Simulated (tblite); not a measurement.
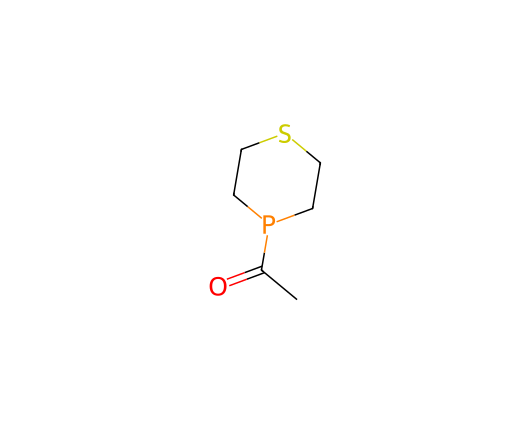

The picture comes from a calculation with tblite.

2D structure.

> Transcribe the drawing into SMILES.

CC(=O)P1CCSCC1

> What is the molecular formula?

C6H11OPS.

> An optimisation with GFN2-xTB gave a structure of which point group?

C1. Other conformers may differ.

Time and hardware: the GFN2-xTB harmonic vibrations run behind this (20 atoms in its input) needed 0.8 s (wall time) on one thread of Arm Neoverse V2, with a peak memory of 0.18 GiB. The host was shared with other jobs.
